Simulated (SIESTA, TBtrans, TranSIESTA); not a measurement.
# Co chain with one bond drawn out by 0.3 Å: electron transport, first of a series, part 2 of 4

How does the conductance change along a series of junctions, the first being Co chain with one bond drawn out by 0.3 Å? The current runs along the third cell vector; the first and last atoms are layers of the leads.

SIESTA 5.4.2, TranSIESTA 5.4.2 and TBtrans 5.4.2; PBEsol, numerical atomic orbitals (DZP), PseudoDojo norm-conserving files converted to PSML; Green functions with half-infinite leads (the session's first sound run).

So far. Step 2 (The electrode): SIESTA lists orbital radii in bohr. The longest on the lead's atoms, 6.36 bohr, is 3.36 Å, so two such orbitals overlap up to 6.73 Å; the nearest atoms of layers two apart are 10.75 Å apart. The projectors of the pseudopotentials let the Hamiltonian reach a little farther than the overlap. Step 3 (The junction at zero bias, case stretch 0.3 Å): The open region is not held to a fixed charge; it ends 0.0020 electron under neutrality, which is small.

## 4. T(E) at 0 V, case stretch 0.3 Å

This step: PBEsol, numerical atomic orbitals (DZP), PseudoDojo norm-conserving files converted to PSML; open system by non-equilibrium Green functions (TBtrans 5.4.2).

T(E) comes from the Green function of the saved Hamiltonian with both leads attached, energy by energy.

TBT.fdf

```
TS.Voltage 0 eV
%block TBT.k
  1 0 0 0.0
  0 1 0 0.0
  0 0 1 0.0
%endblock TBT.k
%block TBT.Contour.line
  from -2.0125 eV to 2.0125 eV
  delta 0.025 eV
  method mid-rule
%endblock TBT.Contour.line
TBT.T.Bulk true
TBT.DOS.Gf true
TBT.T.Eig 3
TBT.Elecs.Eta 0.0001 eV
TBT.DOS.A true
TBT.Current.Orb true
%include DEV.fdf
```

Run with:

```bash
$ OMP_NUM_THREADS=1 mpirun -n 4 tbtrans TBT.fdf > s0.tbt0.out
```

Output:

```text
[set-up: chosen lines alone; mixer, timer, moment and ruler lines and repeats of a warning are left out throughout]
                           *  WELCOME TO TBtrans  *
reinit: Reading from file TBT.fdf
reinit: System Label: DEV
tbt: Number of transport k-points = 1
tbt: Electronic temperature (reference)             =  300.0000 K
tbt: No applied bias
tbt:           >> Electrodes <<
tbt: >> Left
tbt:   Chemical shift                               =    0.000000 eV
tbt:   Electronic temperature                       =  300.000000 K
tbt:   Electrode self-energy imaginary Eta          =  0.1000E-03 eV
tbt: >> Right
tbt:   Chemical shift                               =    0.000000 eV
tbt:   Electronic temperature                       =  300.000000 K
tbt:   Electrode self-energy imaginary Eta          =  0.1000E-03 eV
ts:              >> TBtrans contour <<
 Left principal cell is perfect!
 Right principal cell is perfect!
Region (4): [A]-device
  [ 5 -- 8 ]
  [ 1 -- 4 ]
  [ 5 -- 6 ]
  [ 9 -- 12 ]
  [ 7 -- 8 ]
Region (3): [TRI] device region
tbt: [memory] sum of electrode and sparse: 0.979 MB
tbt: Estimated file size of DEV.TBT_UP.nc: 2.949 MB
[...]
Currents (ensure entire Fermi function window):
Left -> Right, V [V] / I [A]:  0.00000     V /  0.00000     A
Left -> Right, V [V] / P [W]:  0.00000     V /  0.00000     W
[...]
tbt: Estimated file size of DEV.TBT_DN.nc: 2.949 MB
[...]
Currents (ensure entire Fermi function window):
Left -> Right, V [V] / I [A]:  0.00000     V /  0.00000     A
Left -> Right, V [V] / P [W]:  0.00000     V /  0.00000     W
```

Elapsed: 4.3 s, on 4 MPI ranks of Arm Neoverse V2, shared host; peak memory 0.18 GiB.

Numbers from this step:

| Item | Value |
| --- | --- |
| transmission of spin up | 0.9999 |
| transmission of spin down | 4.178 |
| open channels, spin up | 0.9998 |
| open channels, spin down | 5.992 |
| conductance | 2.571 G₀ |
| thermopower | -0.1329 μV/K |

Each spin. Transmission against energy, zero at the Fermi level:

| energy (eV) | up | down |
| --- | --- | --- |
| -2.000 | 3.27 | 0.956 |
| -1.500 | 3.25 | 0.997 |
| -1.000 | 2.11 | 2.09 |
| -0.500 | 0.999 | 2.77 |
| 0.000 | 1.000 | 4.18 |
| 0.500 | 1.000 | 3.35 |
| 1.000 | 0.998 | 3.04 |
| 1.500 | 0.994 | 0.997 |
| 2.000 | 2.90 | 2.45 |

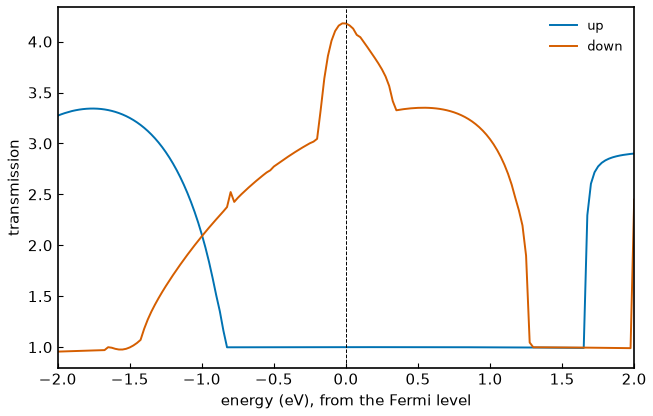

Transmission against energy.

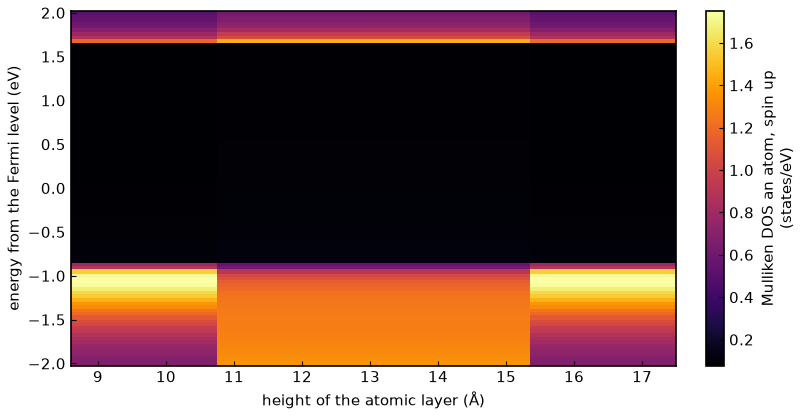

Mulliken DOS an atom, spin up over height of the atomic layer and energy from the Fermi level.

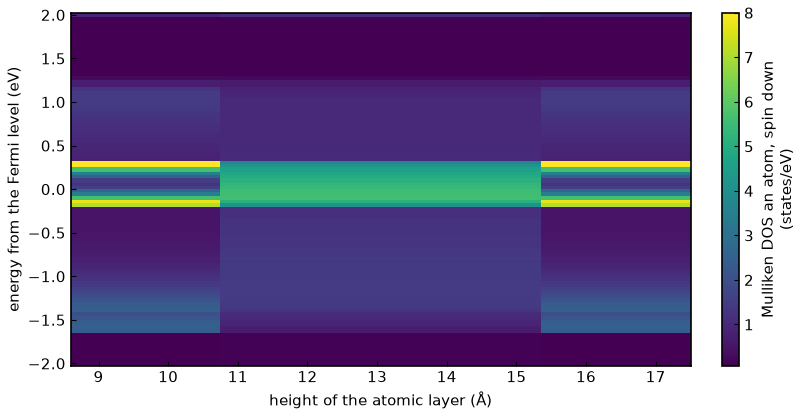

Mulliken DOS an atom, spin down over height of the atomic layer and energy from the Fermi level.

Each spin. Table of open channels of the lead by energy, zero at the Fermi level:

| energy (eV) | up | down |
| --- | --- | --- |
| -2.000 | 4.00 | 1.000 |
| -1.500 | 4.00 | 3.00 |
| -1.000 | 4.00 | 4.00 |
| -0.500 | 1.000 | 4.00 |
| 0.000 | 1.000 | 5.99 |
| 0.500 | 1.000 | 4.00 |
| 1.000 | 1.000 | 4.00 |
| 1.500 | 1.000 | 1.000 |
| 2.000 | 3.00 | 3.00 |

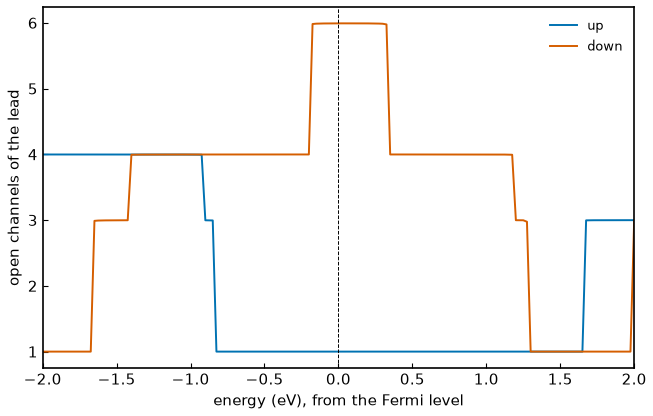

Open channels of the lead, plotted against energy.

The density of states has structure finer than the step of the table below, so its rows give means over 0.25 eV, whole bins alone (the curve runs from -2 to 2 eV). Peaks (eV: height): up -1.100: 5.80, 1.675: 5.27; down -1.375: 7.69, -0.150: 25.6, 0.300: 24.8.

Each spin; device region. The density of states by energy, zero at the Fermi level; means over each step; values in states/eV:

| energy (eV) | up | down |
| --- | --- | --- |
| -1.75 | 4.23 | 1.15 |
| -1.50 | 4.73 | 6.56 |
| -1.25 | 5.47 | 6.90 |
| -1.00 | 5.03 | 5.15 |
| -0.75 | 0.709 | 4.08 |
| -0.50 | 0.404 | 3.53 |
| -0.25 | 0.378 | 8.55 |
| 0.00 | 0.361 | 16.4 |
| 0.25 | 0.348 | 17.4 |
| 0.50 | 0.340 | 3.83 |
| 0.75 | 0.334 | 4.29 |
| 1.00 | 0.331 | 4.73 |
| 1.25 | 0.329 | 2.06 |
| 1.50 | 0.330 | 0.332 |
| 1.75 | 3.06 | 0.336 |

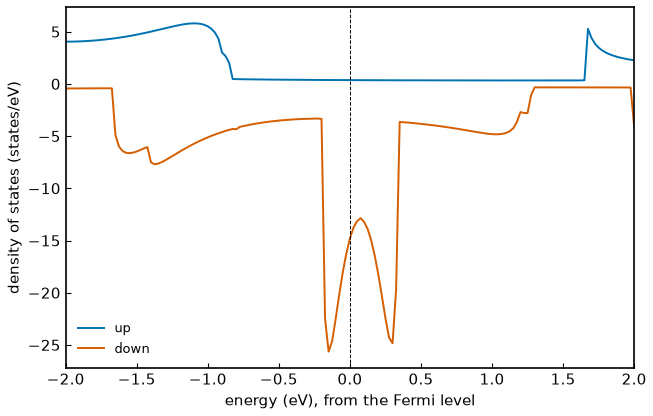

Density of states, plotted against energy. Down spins are drawn negative.

Eigenchannel transmission against energy, zero at the Fermi level:

| energy (eV) | channel 1 up | channel 2 up | channel 3 up | channel 1 down | channel 2 down | channel 3 down |
| --- | --- | --- | --- | --- | --- | --- |
| -2.000 | 0.998 | 0.806 | 0.806 | 0.956 | 5.1e-12 | 5.1e-12 |
| -1.500 | 0.998 | 0.796 | 0.796 | 0.979 | 0.00914 | 0.00914 |
| -1.000 | 0.999 | 0.466 | 0.466 | 0.990 | 0.393 | 0.353 |
| -0.500 | 0.999 | 1.9e-10 | 1.9e-10 | 0.994 | 0.615 | 0.615 |
| 0.000 | 1.000 | 1.4e-11 | 1.4e-11 | 0.997 | 0.749 | 0.749 |
| 0.500 | 1.000 | 9.8e-12 | 9.8e-12 | 1.000 | 0.814 | 0.814 |
| 1.000 | 0.998 | 3.9e-11 | 3.9e-11 | 1.000 | 0.813 | 0.813 |
| 1.500 | 0.994 | 4.6e-9 | 4.6e-9 | 0.997 | 9.1e-9 | 9.1e-9 |
| 2.000 | 0.985 | 0.958 | 0.958 | 0.989 | 0.730 | 0.730 |

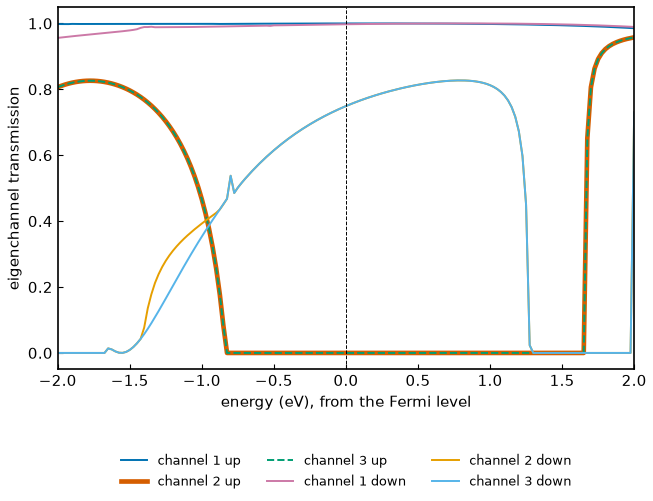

Eigenchannel transmission, plotted against energy.

The conductance is 2.57 G0. The largest eigenchannels at the Fermi level pass 1.00, 1.00, 0.75 and 0.75; of T(E_F) = 5.18, 1.7 runs in channels that were not listed. By hand: With G0 = 2e²/h = 77.48 µS, G = 2.57 × 77.48 µS = 199 µS, a resistance of 5.02 kΩ.

## 5. The junction at zero bias, case stretch 0.7 Å

This step: PBEsol, numerical atomic orbitals (DZP), PseudoDojo norm-conserving files converted to PSML; open system by non-equilibrium Green functions (TranSIESTA 5.4.2).

Changed here: stretch 0.7 Å.

DEV.fdf

```
SystemLabel DEV
NumberOfAtoms 12
NumberOfSpecies 1
%block ChemicalSpeciesLabel
  1 27 Co
%endblock ChemicalSpeciesLabel
LatticeConstant 1.0 Ang
%block LatticeVectors
  9.000000 0.000000 0.000000
  0.000000 9.000000 0.000000
  0.000000 0.000000 26.500000
%endblock LatticeVectors
AtomicCoordinatesFormat Ang
%block AtomicCoordinatesAndAtomicSpecies
  4.500000 4.500000 1.075000 1
  4.500000 4.500000 3.225000 1
  4.500000 4.500000 5.375000 1
  4.500000 4.500000 7.525000 1
  4.500000 4.500000 9.675000 1
  4.500000 4.500000 11.825000 1
  4.500000 4.500000 14.675000 1
  4.500000 4.500000 16.825000 1
  4.500000 4.500000 18.975000 1
  4.500000 4.500000 21.125000 1
  4.500000 4.500000 23.275000 1
  4.500000 4.500000 25.425000 1
%endblock AtomicCoordinatesAndAtomicSpecies
%block DM.InitSpin
  1 2.00
  2 2.00
  3 2.00
  4 2.00
  5 2.00
  6 2.00
  7 2.00
  8 2.00
  9 2.00
  10 2.00
  11 2.00
  12 2.00
%endblock DM.InitSpin
XC.Functional GGA
XC.Authors PBEsol
PAO.BasisSize DZP
PAO.EnergyShift 0.01 Ry
PAO.SplitNorm 0.15
Mesh.Cutoff 300 Ry
ElectronicTemperature 300 K
Spin polarized
MaxSCFIterations 200
SCF.MustConverge true
SCF.DM.Tolerance 0.002
SCF.H.Tolerance 0.03 eV
TS.SCF.DM.Tolerance 0.0001
TS.SCF.H.Tolerance 2.205e-04 Ry
SCF.Mixer.Method Pulay
SCF.Mixer.Weight 0.05
SCF.Mixer.History 10
WriteMullikenPop 1
%block kgrid.MonkhorstPack
  1 0 0 0.0
  0 1 0 0.0
  0 0 6 0.0
%endblock kgrid.MonkhorstPack
%block TS.Elecs
  Left
  Right
%endblock TS.Elecs
%block TS.Elec.Left
  HS ELEC.TSHS
  DM-init bulk
  chemical-potential Left
  semi-inf-direction -A3
  electrode-position 1
  bulk true
  Eta 0.0001 eV
  Out-of-core true
  tbt.Out-of-core false
%endblock TS.Elec.Left
%block TS.Elec.Right
  HS ELEC.TSHS
  DM-init bulk
  chemical-potential Right
  semi-inf-direction +A3
  electrode-position end -1
  bulk true
  Eta 0.0001 eV
  Out-of-core true
  tbt.Out-of-core false
%endblock TS.Elec.Right
%block TS.ChemPots
  Left
  Right
%endblock TS.ChemPots
%block TS.ChemPot.Left
  mu V/2
  contour.eq
    begin
      C-Left
      T-Left
    end
%endblock TS.ChemPot.Left
%block TS.Contour.C-Left
  part circle
  from -120.0 eV + V/2 to -10 kT + V/2
  points 40
  method g-legendre
%endblock TS.Contour.C-Left
%block TS.Contour.T-Left
  part tail
  from prev to inf
  points 10
  method g-fermi
%endblock TS.Contour.T-Left
%block TS.ChemPot.Right
  mu -V/2
  contour.eq
    begin
      C-Right
      T-Right
    end
%endblock TS.ChemPot.Right
%block TS.Contour.C-Right
  part circle
  from -120.0 eV - V/2 to -10 kT - V/2
  points 40
  method g-legendre
%endblock TS.Contour.C-Right
%block TS.Contour.T-Right
  part tail
  from prev to inf
  points 10
  method g-fermi
%endblock TS.Contour.T-Right
TS.Elecs.Neglect.Principal true
TS.Contours.Eq.Pole 2.5 eV
%block TS.Contours.nEq
  neq
%endblock TS.Contours.nEq
%block TS.Contour.nEq.neq
  part line
  from -|V|/2 - 5 kT to |V|/2 + 5 kT
  delta 0.02 eV
  method mid-rule
%endblock TS.Contour.nEq.neq
SaveElectrostaticPotential true
DM.UseSaveDM true
SolutionMethod transiesta
TS.Voltage 0 eV
TS.SCF.dQ.Converge false
TS.Contours.nEq.Eta 0.005 eV
```

Run with:

```bash
$ OMP_NUM_THREADS=1 mpirun -n 4 siesta DEV.fdf > s1.scf0.out
```

Output:

```text
[...]
initatomlists: Number of atoms, orbitals, and projectors:     12   228   216
siesta: k-grid: Number of k-points = 4
ts: Voltage                                         =    0.0000 Volts
Attempting to read DM, EDM from TSDE file... Failed...
Attempting to read DM from file... Failed...
InitMesh: MESH = 96 x 96 x 288 = 2654208
[...]
iscf     Eharris(eV)        E_KS(eV)     FreeEng(eV)     dDmax    Ef(eV) dHmax(eV)
[...]
ts-scf:   22   -60526.938194   -60526.936279   -60526.936279  0.000320 -3.382012  0.002123
[...]
ts-q:    67.409    67.393     0.599    67.393     0.599  0.267E-03  0.277E+02
ts-scf:   25   -60526.936715   -60526.936780   -60526.936780  0.000027 -3.382012  0.000898
[...]
SCF Convergence by DM+H criterion
max |DM_out - DM_in|         :     0.0000267847
max |H_out - H_in|      (eV) :     0.0008980202
     Q(TS) - Q(dev)          :     0.0002671625
SCF cycle converged after 25 iterations
Total charge                  [Q]  :    115.86572     88.13454    204.00027
Excess charge                [dQ]  :  2.67163E-04
siesta:         Total =  -49829.870895
siesta:         Fermi =      -3.382012
dhscf: Vacuum level (max, mean) =   -0.012795   -0.039181 eV
Job completed
```

Wall time 47 s (4 MPI ranks); peak memory 1.1 GiB.

Mulliken moment by atom:

| atom | Mulliken moment (μB) |
| --- | --- |
| Co1 | 2.28 |
| Co2 | 2.28 |
| Co3 | 2.28 |
| Co4 | 2.30 |
| Co5 | 2.27 |
| Co6 | 2.44 |
| Co7 | 2.44 |
| Co8 | 2.27 |
| Co9 | 2.30 |
| Co10 | 2.28 |
| Co11 | 2.28 |
| Co12 | 2.28 |

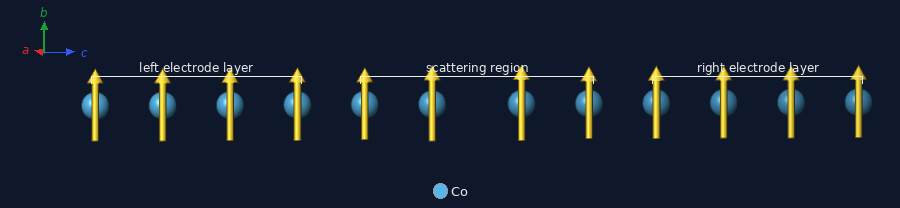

Mulliken moment as arrows, the longest 2.44 μB. Up and down stand for the sign. Arrows give size and sign along the axis of quantisation, drawn up and down the page.

The open region is not held to a fixed charge; it ends 2.7e-4 electron over neutrality, which is small.

## 6. T(E) at 0 V, case stretch 0.7 Å

This step: PBEsol, numerical atomic orbitals (DZP), PseudoDojo norm-conserving files converted to PSML; open system by non-equilibrium Green functions (TBtrans 5.4.2).

TBT.fdf is that of step 4.

Run with:

```bash
$ OMP_NUM_THREADS=1 mpirun -n 4 tbtrans TBT.fdf > s1.tbt0.out
```

Output:

```text
[set-up: chosen lines alone; mixer, timer, moment and ruler lines and repeats of a warning are left out throughout]
                           *  WELCOME TO TBtrans  *
reinit: Reading from file TBT.fdf
reinit: System Label: DEV
tbt: Number of transport k-points = 1
tbt: Electronic temperature (reference)             =  300.0000 K
tbt: No applied bias
tbt:           >> Electrodes <<
tbt: >> Left
tbt:   Chemical shift                               =    0.000000 eV
tbt:   Electronic temperature                       =  300.000000 K
[...]
Left principal cell is perfect!
 Right principal cell is perfect!
Region (4): [A]-device
  [ 5 -- 8 ]
  [ 1 -- 4 ]
  [ 5 -- 6 ]
  [ 9 -- 12 ]
  [ 7 -- 8 ]
Region (3): [TRI] device region
tbt: [memory] sum of electrode and sparse: 987.508 kB
tbt: Estimated file size of DEV.TBT_UP.nc: 2.771 MB
[...]
Currents (ensure entire Fermi function window):
Left -> Right, V [V] / I [A]:  0.00000     V /  0.00000     A
Left -> Right, V [V] / P [W]:  0.00000     V /  0.00000     W
[...]
tbt: Estimated file size of DEV.TBT_DN.nc: 2.771 MB
[...]
Currents (ensure entire Fermi function window):
Left -> Right, V [V] / I [A]:  0.00000     V /  0.00000     A
Left -> Right, V [V] / P [W]:  0.00000     V /  0.00000     W
```

It took 4.4 s on 4 MPI ranks; peak memory 0.19 GiB.

Each spin. The transmission by energy, zero at the Fermi level:

| energy (eV) | up | down |
| --- | --- | --- |
| -2.0000 | 1.62 | 0.721 |
| -1.8000 | 1.68 | 0.766 |
| -1.7500 | 1.68 | 0.777 |
| -1.5000 | 1.57 | 0.864 |
| -1.2500 | 1.36 | 0.903 |
| -1.0000 | 1.13 | 0.947 |
| -0.7500 | 0.977 | 1.03 |
| -0.5000 | 0.982 | 1.16 |
| -0.2500 | 0.987 | 1.33 |
| 0.0000 | 0.991 | 1.59 |
| 0.2500 | 0.995 | 1.72 |
| 0.5000 | 0.998 | 1.84 |
| 0.7500 | 1.000 | 1.89 |
| 1.0000 | 1.000 | 1.83 |
| 1.2500 | 0.998 | 1.25 |
| 1.5000 | 0.993 | 0.996 |
| 1.7500 | 1.81 | 0.988 |
| 2.0000 | 2.30 | 1.34 |

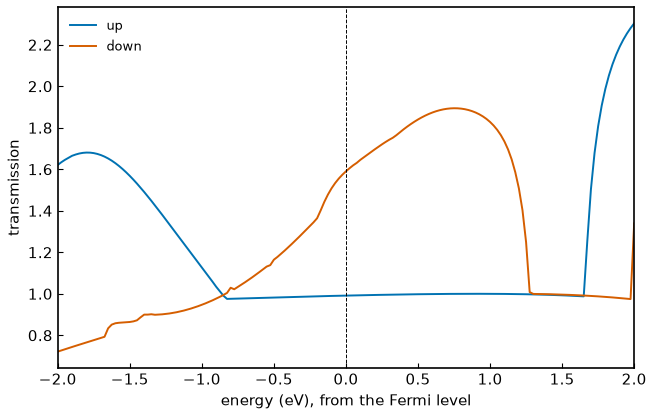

Transmission against energy.

The conductance is 1.29 G0, 0.50 times that of the case stretch 0.3 Å. The largest eigenchannels at the Fermi level pass 0.99, 0.97, 0.19 and 0.19; of T(E_F) = 2.58, 0.25 runs in channels that were not listed.

## 7. Self-consistent junction, 0 V, case stretch 1.2 Å

This step: PBEsol, numerical atomic orbitals (DZP), PseudoDojo norm-conserving files converted to PSML; open system by non-equilibrium Green functions (TranSIESTA 5.4.2).

Changed here: stretch 1.2 Å.

Edit DEV.fdf of step 5 so:

```diff
@@ -10,3 +10,3 @@
   0.000000 9.000000 0.000000
-  0.000000 0.000000 26.500000
+  0.000000 0.000000 27.000000
 %endblock LatticeVectors
@@ -20,8 +20,8 @@
   4.500000 4.500000 11.825000 1
-  4.500000 4.500000 14.675000 1
-  4.500000 4.500000 16.825000 1
-  4.500000 4.500000 18.975000 1
-  4.500000 4.500000 21.125000 1
-  4.500000 4.500000 23.275000 1
-  4.500000 4.500000 25.425000 1
+  4.500000 4.500000 15.175000 1
+  4.500000 4.500000 17.325000 1
+  4.500000 4.500000 19.475000 1
+  4.500000 4.500000 21.625000 1
+  4.500000 4.500000 23.775000 1
+  4.500000 4.500000 25.925000 1
 %endblock AtomicCoordinatesAndAtomicSpecies
```

Run with:

```bash
$ OMP_NUM_THREADS=1 mpirun -n 4 siesta DEV.fdf > s2.scf0.out
```

Output:

```text
[...]
initatomlists: Number of atoms, orbitals, and projectors:     12   228   216
siesta: k-grid: Number of k-points = 4
ts: Voltage                                         =    0.0000 Volts
Attempting to read DM, EDM from TSDE file... Failed...
Attempting to read DM from file... Failed...
InitMesh: MESH = 96 x 96 x 288 = 2654208
[...]
iscf     Eharris(eV)        E_KS(eV)     FreeEng(eV)     dDmax    Ef(eV) dHmax(eV)
[...]
ts-scf:   30   -60526.026142   -60526.026112   -60526.026112  0.000356 -3.390030  0.001218
[...]
ts-q:    67.418    67.393     0.592    67.393     0.592 -0.507E-02  0.278E+02
ts-scf:   33   -60526.026519   -60526.026486   -60526.026486  0.000013 -3.390030  0.000827
[...]
SCF Convergence by DM+H criterion
max |DM_out - DM_in|         :     0.0000134213
max |H_out - H_in|      (eV) :     0.0008268666
     Q(TS) - Q(dev)          :    -0.0050749785
SCF cycle converged after 33 iterations
Total charge                  [Q]  :    115.92121     88.07371    203.99493
Excess charge                [dQ]  : -5.07498E-03
siesta:         Total =  -49828.960601
siesta:         Fermi =      -3.390030
dhscf: Vacuum level (max, mean) =   -0.013742   -0.064183 eV
Job completed
```

Wall time 46 s (4 MPI ranks); peak memory 1.1 GiB.

Mulliken moment by atom:

| atom | Mulliken moment (μB) |
| --- | --- |
| Co1 | 2.28 |
| Co2 | 2.28 |
| Co3 | 2.28 |
| Co4 | 2.31 |
| Co5 | 2.28 |
| Co6 | 2.49 |
| Co7 | 2.49 |
| Co8 | 2.28 |
| Co9 | 2.31 |
| Co10 | 2.28 |
| Co11 | 2.28 |
| Co12 | 2.28 |

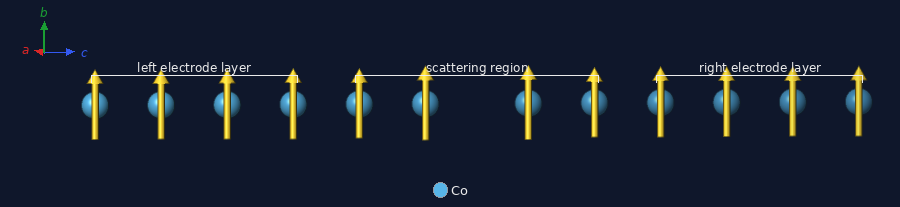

Mulliken moment as arrows, the longest 2.49 μB. Up and down stand for the sign. Arrows give size and sign along the axis of quantisation, drawn up and down the page.

The open region is not held to a fixed charge; it ends 0.0051 electron under neutrality, which is small. The largest force on an atom between the electrode layers and over 3 Å from them is 1.2 eV/Å, so this geometry lies well off its minimum at this level.

## 8. Transmission at zero bias, case stretch 1.2 Å

This step: PBEsol, numerical atomic orbitals (DZP), PseudoDojo norm-conserving files converted to PSML; open system by non-equilibrium Green functions (TBtrans 5.4.2).

TBT.fdf is that of step 6.

Run with:

```bash
$ OMP_NUM_THREADS=1 mpirun -n 4 tbtrans TBT.fdf > s2.tbt0.out
```

Output:

```text
[set-up: chosen lines alone; mixer, timer, moment and ruler lines and repeats of a warning are left out throughout]
                           *  WELCOME TO TBtrans  *
reinit: Reading from file TBT.fdf
reinit: System Label: DEV
tbt: Number of transport k-points = 1
tbt: Electronic temperature (reference)             =  300.0000 K
tbt: No applied bias
tbt:           >> Electrodes <<
tbt: >> Left
tbt:   Chemical shift                               =    0.000000 eV
tbt:   Electronic temperature                       =  300.000000 K
[...]
Left principal cell is perfect!
 Right principal cell is perfect!
Region (4): [A]-device
  [ 5 -- 8 ]
  [ 1 -- 4 ]
  [ 5 -- 6 ]
  [ 9 -- 12 ]
  [ 7 -- 8 ]
Region (3): [TRI] device region
tbt: [memory] sum of electrode and sparse: 968.211 kB
tbt: Estimated file size of DEV.TBT_UP.nc: 2.536 MB
[...]
Currents (ensure entire Fermi function window):
Left -> Right, V [V] / I [A]:  0.00000     V /  0.00000     A
Left -> Right, V [V] / P [W]:  0.00000     V /  0.00000     W
[...]
tbt: Estimated file size of DEV.TBT_DN.nc: 2.536 MB
[...]
Currents (ensure entire Fermi function window):
Left -> Right, V [V] / I [A]:  0.00000     V /  0.00000     A
Left -> Right, V [V] / P [W]:  0.00000     V /  0.00000     W
```

The job ended after 4.4 s (4 MPI ranks; peak memory 0.2 GiB).

Each spin. The transmission by energy, zero at the Fermi level:

| energy (eV) | up | down |
| --- | --- | --- |
| -2.000 | 0.667 | 0.323 |
| -1.800 | 0.726 | 0.373 |
| -1.600 | 0.769 | 0.455 |
| -1.400 | 0.798 | 0.561 |
| -1.200 | 0.815 | 0.581 |
| -1.000 | 0.821 | 0.605 |
| -0.800 | 0.818 | 0.639 |
| -0.600 | 0.839 | 0.677 |
| -0.400 | 0.858 | 0.724 |
| -0.200 | 0.877 | 0.773 |
| 0.000 | 0.896 | 0.833 |
| 0.200 | 0.914 | 0.896 |
| 0.400 | 0.931 | 0.965 |
| 0.600 | 0.948 | 1.04 |
| 0.800 | 0.963 | 1.10 |
| 1.000 | 0.977 | 1.15 |
| 1.200 | 0.988 | 1.10 |
| 1.400 | 0.996 | 0.994 |
| 1.600 | 1.000 | 1.000 |
| 1.800 | 1.29 | 0.998 |
| 2.000 | 1.50 | 1.05 |

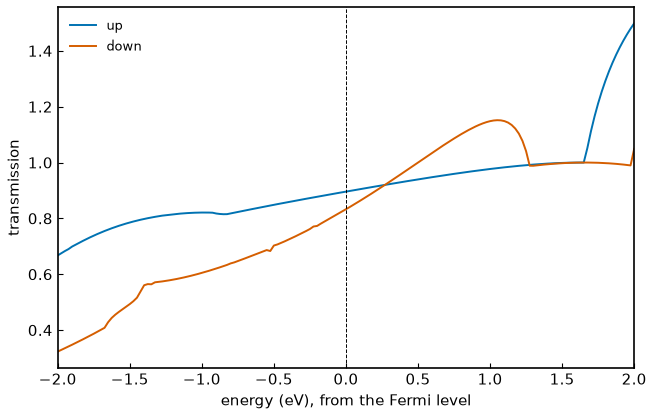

Transmission, plotted against energy.

The conductance is 0.864 G0, 0.34 times that of the case stretch 0.3 Å. The largest eigenchannels at the Fermi level pass 0.90 and 0.81.

[end of part 2 of 4]

[Logs are printed without paths, hosts, clocks, repeated set-up lines and the standing remarks that a program may print on its own settings, such as how far it seeks lower states.]

[Hosts, paths, dates, database ids (printed as entryN), source tags and the programs' standing remarks are cut or masked in the printed files.]

[The hand estimate by Mott's formula is printed only where it lies within 25 % of the full integral.]
